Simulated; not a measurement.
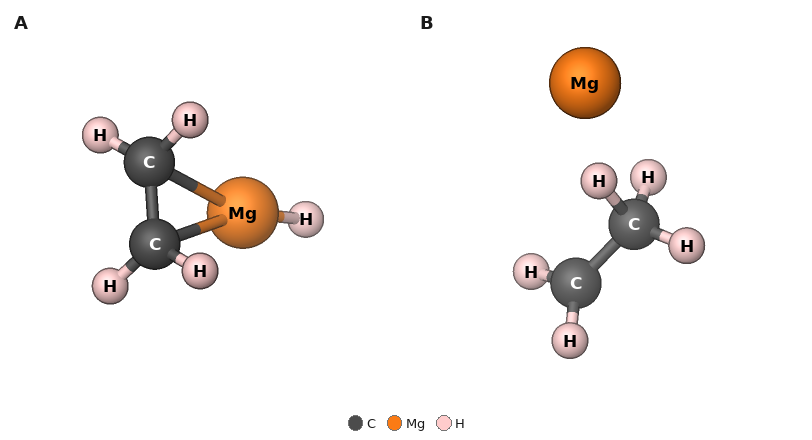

2 stationary structures of one formula. Charge +1, singlet. Geometries: PBE0-D4/def2-TZVP. Electronic energies: RHF-CCSD(T) (frozen core)/def2-TZVPP, without zero-point energy. No frequency run is at hand to confirm each as a minimum. Each is one conformer, not always the lowest.

### Which structure is the most stable?

A is lowest (C2v); B lies 28.2 kcal/mol above it (Cs).

Give E(B) − E(A) in kcal/mol at these levels too: RHF-CCSD(T) (frozen core)/def2-TZVPP; PBE0-D4/def2-TZVPP; PBE0-D4/def2-TZVP; B3LYP-D4/def2-TZVPP; ωB97M-V/def2-TZVPP; PBE-D4/def2-TZVPP; r2SCAN-D4/def2-TZVPP.

| level | E(B) − E(A) (kcal/mol) |
| --- | --- |
| RHF-CCSD(T) (frozen core)/def2-TZVPP | +28.2 |
| PBE0-D4/def2-TZVPP | +24.7 |
| PBE0-D4/def2-TZVP | +24.9 |
| B3LYP-D4/def2-TZVPP | +22.8 |
| ωB97M-V/def2-TZVPP | +34.5 |
| PBE-D4/def2-TZVPP | +17.1 |
| r2SCAN-D4/def2-TZVPP | +24.6 |

Run times: 14 timed runs behind this (inputs of 8 atoms) needed 1.7 to 39 s of wall time each (median 4 s), on 2 threads of Arm Neoverse V2. The hosts were shared with other jobs. The program was a development build.
